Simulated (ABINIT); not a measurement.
## Phonon calculation, with input and output: SbSe₂ (part 1 of 2)

The run: phonon calculation of SbSe₂ (3 atoms in the cell). Method and program: Kohn-Sham DFT of a periodic cell, PBE with D3, JTH PAW PBE v2.0 sp, no spin polarisation (ABINIT 10.8.3).

The structure was built on a prototype by a generator; it need not be a known phase.

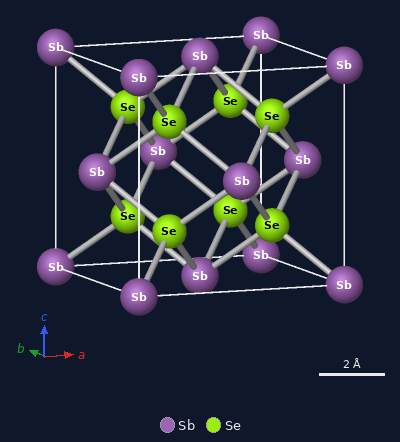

Figure 1. The structure as given in the input (ball-and-stick view of the cell 4 times as large as that of the calculation, set on its symmetry axes, seen slightly off an axis). An atom can appear more than once, as a periodic image. Near neighbours in the periodic cell (some may lie outside the picture): Sb has 8 Se at 2.97 Å; Se has 4 Sb at 2.97 Å.

Summary

| quantity | value |
| --- | --- |
| outcome | converged |
| space group (tolerance 0.01 Å) | Fm-3m (225) |
| electrons treated | 17 |
| free energy | −675.6500 eV |
| Fermi energy | −6.733 eV |
| gap on the k-point mesh | none (metallic) |
| pressure | 0.10 GPa |
| largest force (length of the vector) | under 0.001 eV/Å |
| hardware | 1 thread of Arm Neoverse V1, 112 GiB of memory available, shared host |
| wall time | 3.3 min |
| peak memory | 0.34 GiB |

Notes

Settings chosen away from the usual ones: diemac set to 1000.0. Points of doubt noted for this run: k mesh coarse for metal response.

The input
```
ndtset 2

pp_dirpath "./"
pseudos "Sb.GGA_PBE-JTH_sp.xml, Se.GGA_PBE-JTH.xml"

acell 3*1.0
rprim
     0.0000000000     6.4765491586     6.4765491586
     6.4765491586     0.0000000000     6.4765491586
     6.4765491586     6.4765491586     0.0000000000
ntypat 2
znucl 51 34
natom 3
typat 1 2 2
chkprim 0
chksymtnons 0
tolsym 1.0e-6
xred
            0.0            0.0            0.0
            1/4            1/4            1/4
            3/4            3/4            3/4

ecut 15.0
pawecutdg 30.0
pawxcdev 0
ecutsm 0.5

ngkpt 6 6 6
nshiftk 1
shiftk 0.0 0.0 0.0

ixc 11
vdw_xc 6

nband 17
occopt 3
tsmear 0.05 eV

nstep 80
diemac 1000.0

prteig 0
prtebands 0
prtwf 0
prtden 0
prtpot 0

kptopt1 1
tolvrs1 1.0e-11
prtwf1 1
tolwfr1 1.0e-14
nbdbuf1 4
nline1 6

rfphon2 1
rfatpol2 1 3
rfdir2 1 1 1
getwfk2 1
kptopt2 2
nqpt2 1
qpt2 0.0 0.0 0.0
tolvrs2 1.0e-11
```

File mrgddb.in
```
merged_DDB
SbSe2
2
runo_DS1_DDB
runo_DS2_DDB
```

File anaddb.abi
```
ddb_filepath "merged_DDB"
output_file "anaddb.abo"
outdata_prefix "ana"
asr 2
chneut 0
dipdip 0
dieflag 0
enunit 0
eivec 1
nph1l 1
qph1l 0.0 0.0 0.0 1.0
```

Command:
```bash
abinit run.abi > log 2>&1
mrgddb < mrgddb.in > mrgddb.log 2>&1
anaddb anaddb.abi > anaddb.log 2>&1
```

The program's output
```
.Version 10.8.3 of ABINIT
 DATASET    1 : space group Fm -3 m (#225); Bravais cF (face-center cubic)
================================================================================
 Values of the parameters that define the memory need for DATASET  1.
     intxc =       0    ionmov =       0      iscf =      17    lmnmax =       8
     lnmax =       4     mgfft =      32  mpssoang =       2    mqgrid =    3001
     natom =       3  nloc_mem =       2    nspden =       1   nspinor =       1
    nsppol =       1      nsym =      48    n1xccc =       1    ntypat =       2
    occopt =       3   xclevel =       2
       mpw =        1527          nfft =       32768          nkpt =          16
 PAW method is used; the additional fine FFT grid is defined by:
   mgfftf=        48    nfftf =    110592
================================================================================
================================================================================

 DATASET    2 : space group Fm -3 m (#225); Bravais cF (face-center cubic)
================================================================================
 Values of the parameters that define the memory need for DATASET  2 (RF).
     intxc =       0      iscf =       7    lmnmax =       8     lnmax =       4
     mgfft =      32  mpssoang =       2    mqgrid =    3001     natom =       3
  nloc_mem =       2    nspden =       1   nspinor =       1    nsppol =       1
      nsym =      48    n1xccc =       1    ntypat =       2    occopt =       3
   xclevel =       2
      nfft =       32768          nkpt =         112
================================================================================
================================================================================

--------------------------------------------------------------------------------
------------- Echo of variables that govern the present computation ------------
--------------------------------------------------------------------------------
 -outvars: echo values of preprocessed input variables --------
            acell      1.0000000000E+00  1.0000000000E+00  1.0000000000E+00 Bohr
              amu      1.21753000E+02  7.89600000E+01
          chkprim           0
      chksymtnons           0
           diemac      1.00000000E+03
             ecut      1.50000000E+01 Hartree
           ecutsm      5.00000000E-01 Hartree
           getwfk1          0
           getwfk2          1
             iscf1         17
             iscf2          7
                       outvar_i_n : Printing only first  50 k-points.
              ixc          11
           jdtset        1    2
                       outvar_i_n : Printing only first  50 k-points.
           kptopt1          1
           kptopt2          2
         kptrlatt        6    0    0      0    6    0      0    0    6
          kptrlen      5.49553419E+01
            natom           3
            nband1         17
            nband2         17
           nbdbuf1          4
           nbdbuf2          2
           ndtset           2
            ngfft          32      32      32
          ngfftdg          48      48      48
             nkpt1         16
             nkpt2        112
            nline1          6
            nline2          4
             nqpt1          0
             nqpt2          1
            nstep          80
             nsym          48
           ntypat           2
                       prtocc : prtvol=0, do not print more k-points.
           occopt           3
        optdriver1          0
        optdriver2          1
        pawecutdg      3.00000000E+01 Hartree
         pawxcdev           0
           prtden           0
        prtebands           0
           prteig           0
            prtwf1          1
            prtwf2          0
           rfphon1          0
           rfphon2          1
            rprim      0.0000000000E+00  6.4765491586E+00  6.4765491586E+00
                       6.4765491586E+00  0.0000000000E+00  6.4765491586E+00
                       6.4765491586E+00  6.4765491586E+00  0.0000000000E+00
          spgroup         225
           tolsym      1.00000000E-06
           tolvrs      1.00000000E-11
           tolwfr1     1.00000000E-14
           tolwfr2     0.00000000E+00
           tsmear      1.83746611E-03 Hartree
            typat      1  2  2
           useylm           1
           vdw_xc           6
                       outvars : Printing only first  50 k-points.
           xangst      0.0000000000E+00  0.0000000000E+00  0.0000000000E+00
                       1.7136211088E+00  1.7136211088E+00  1.7136211088E+00
                       5.1408633265E+00  5.1408633265E+00  5.1408633265E+00
            xcart      0.0000000000E+00  0.0000000000E+00  0.0000000000E+00
                       3.2382745793E+00  3.2382745793E+00  3.2382745793E+00
                       9.7148237379E+00  9.7148237379E+00  9.7148237379E+00
             xred      0.0000000000E+00  0.0000000000E+00  0.0000000000E+00
                       2.5000000000E-01  2.5000000000E-01  2.5000000000E-01
                       7.5000000000E-01  7.5000000000E-01  7.5000000000E-01
            znucl       51.00000   34.00000

================================================================================

 chkinp: Checking input parameters for consistency, jdtset=   1.

 chkinp: Checking input parameters for consistency, jdtset=   2.

================================================================================
== DATASET  1 ==================================================================

--- !DatasetInfo
iteration_state: {dtset: 1, }
dimensions: {natom: 3, nkpt: 16, mband: 17, nsppol: 1, nspinor: 1, nspden: 1, mpw: 1527, }
cutoff_energies: {ecut:  15.0, pawecutdg:  30.0, }
electrons: {nelect:   1.70000000E+01, charge:   0.00000000E+00, occopt:   3.00000000E+00, tsmear:   1.83746611E-03, }
meta: {optdriver: 0, ionmov: 0, optcell: 0, iscf: 17, paral_kgb: 0, }
...

 Exchange-correlation functional for the present dataset will be:
  GGA: Perdew-Burke-Ernzerhof functional - ixc=11
  J.P.Perdew, K.Burke, M.Ernzerhof, PRL 77, 3865 (1996)

 Real(R)+Recip(G) space primitive vectors, cartesian coordinates (Bohr,Bohr^-1):
 R(1)=  0.0000000  6.4765492  6.4765492  G(1)= -0.0772016  0.0772016  0.0772016
 R(2)=  6.4765492  0.0000000  6.4765492  G(2)=  0.0772016 -0.0772016  0.0772016
 R(3)=  6.4765492  6.4765492  0.0000000  G(3)=  0.0772016  0.0772016 -0.0772016
 Unit cell volume ucvol=  5.4332663E+02 bohr^3
 Angles (23,13,12)=  6.00000000E+01  6.00000000E+01  6.00000000E+01 degrees

 Coarse grid specifications (used for wave-functions):

 getcut: wavevector=  0.0000  0.0000  0.0000  ngfft=  32  32  32
         ecut(hartree)=     15.000   => boxcut(ratio)=   2.00392

 Fine grid specifications (used for densities):

 getcut: wavevector=  0.0000  0.0000  0.0000  ngfft=  48  48  48
         ecut(hartree)=     30.000   => boxcut(ratio)=   2.12548

--- Pseudopotential description ------------------------------------------------
- pspini: atom type   1  psp file is ./Sb.GGA_PBE-JTH_sp.xml
 Pseudopotential format is: paw10
 basis_size (lnmax)=  4 (lmn_size=  8), orbitals=   0   0   1   1
 Spheres core radius: rc_sph= 2.30676011
 Shapefunction is SIN type: shapef(r)=[sin(pi*r/rshp)/(pi*r/rshp)]**2
 Radius for shape functions =  2.10122246
 Compensation charge density is not taken into account in XC energy/potential

- pspini: atom type   2  psp file is ./Se.GGA_PBE-JTH.xml
 Pseudopotential format is: paw10
 basis_size (lnmax)=  4 (lmn_size=  8), orbitals=   0   0   1   1
 Spheres core radius: rc_sph= 2.21132333
 Shapefunction is BESSEL type: shapef(r,l)=aa(1,l)*jl(q(1,l)*r)+aa(2,l)*jl(q(2,l)*r)
 Radius for shape functions =  2.00656599
 Compensation charge density is not taken into account in XC energy/potential

   4.22771686E+03                                ecore*ucvol(ha*bohr**3)
--------------------------------------------------------------------------------

================================================================================

--- !BeginCycle
iteration_state: {dtset: 1, }
solver: {iscf: 17, nstep: 80, nline: 6, wfoptalg: 10, }
tolerances: {tolwfr: 1.00E-14, tolvrs: 1.00E-11, }
...

     iter   Etot(hartree)      deltaE(h)  residm     nres2
 ETOT  1  -24.750075403031    -2.475E+01 8.477E-02 1.583E+00
 ETOT  2  -24.829801741177    -7.973E-02 3.928E-06 1.193E-01
 ETOT  3  -24.829645457199     1.563E-04 1.706E-06 2.613E-02
 ETOT  4  -24.829662592811    -1.714E-05 3.573E-07 6.231E-04
 ETOT  5  -24.829673732557    -1.114E-05 1.010E-07 1.092E-04
 ETOT  6  -24.829677873263    -4.141E-06 7.574E-08 1.324E-05
 ETOT  7  -24.829678623519    -7.503E-07 1.880E-08 1.780E-06
 ETOT  8  -24.829678770393    -1.469E-07 6.488E-09 3.642E-08
 ETOT  9  -24.829678774088    -3.695E-09 1.514E-10 6.387E-09
 ETOT 10  -24.829678774081     6.274E-12 1.733E-13 1.552E-10
 ETOT 11  -24.829678774086    -4.611E-12 2.262E-13 4.544E-12
 ETOT 12  -24.829678774086     1.492E-13 9.916E-15 1.169E-13

 At SCF step   12  max residual=  9.92E-15 < tolwfr=  1.00E-14 AND nres2   =  1.17E-13 < tolvrs=  1.00E-11 =>converged.

 Cartesian components of stress tensor (hartree/bohr^3)
  sigma(1 1)= -3.47446024E-06  sigma(3 2)=  0.00000000E+00
  sigma(2 2)= -3.47446024E-06  sigma(3 1)=  0.00000000E+00
  sigma(3 3)= -3.47446024E-06  sigma(2 1)=  0.00000000E+00

--- !ResultsGS
iteration_state: {dtset: 1, }
comment   : Summary of ground state results
lattice_vectors:
- [  0.0000000,   6.4765492,   6.4765492, ]
- [  6.4765492,   0.0000000,   6.4765492, ]
- [  6.4765492,   6.4765492,   0.0000000, ]
lattice_lengths: [   9.15922,    9.15922,    9.15922, ]
lattice_angles: [ 60.000,  60.000,  60.000, ] # degrees, (23, 13, 12)
lattice_volume:   5.4332663E+02
convergence: {deltae:  1.492E-13, res2:  1.169E-13, residm:  9.916E-15, diffor: null, }
etotal    :  -2.48296788E+01
entropy   :   0.00000000E+00
fermie    :  -2.47436160E-01
cartesian_stress_tensor: # hartree/bohr^3
- [ -3.47446024E-06,   0.00000000E+00,   0.00000000E+00, ]
- [  0.00000000E+00,  -3.47446024E-06,   0.00000000E+00, ]
- [  0.00000000E+00,   0.00000000E+00,  -3.47446024E-06, ]
pressure_GPa:   1.0222E-01
xred      :
- [  0.0000E+00,   0.0000E+00,   0.0000E+00, Sb]
- [  2.5000E-01,   2.5000E-01,   2.5000E-01, Se]
- [  7.5000E-01,   7.5000E-01,   7.5000E-01, Se]
cartesian_forces: # hartree/bohr
- [ -3.28867178E-30,   1.42103102E-30,   1.58343456E-30, ]
- [ -2.31425051E-30,   4.01948773E-30,  -7.18635685E-30, ]
- [  5.60292229E-30,  -5.44051874E-30,   5.60292229E-30, ]
force_length_stats: {min:   3.91688093E-30, max:   9.61169707E-30, mean:   7.36056405E-30, }
...

 Integrated electronic density in atomic spheres:
 ------------------------------------------------
 Atom  Sphere_radius  Integrated_density
    1        2.30676          2.13533288
    2        2.21132          3.83912103
    3        2.21132          3.83912103

================================================================================

 ----iterations are completed or convergence reached----

 Mean square residual over all n,k,spin=   56.439E-16; max=  99.161E-16
 reduced coordinates (array xred) for    3 atoms
       0.000000000000      0.000000000000      0.000000000000
       0.250000000000      0.250000000000      0.250000000000
       0.750000000000      0.750000000000      0.750000000000
 rms dE/dt=  3.6796E-29; max dE/dt=  5.0487E-29; dE/dt below (all hartree)
    1       0.000000000000      0.000000000000      0.000000000000
    2       0.000000000000      0.000000000000     -0.000000000000
    3       0.000000000000     -0.000000000000     -0.000000000000
```
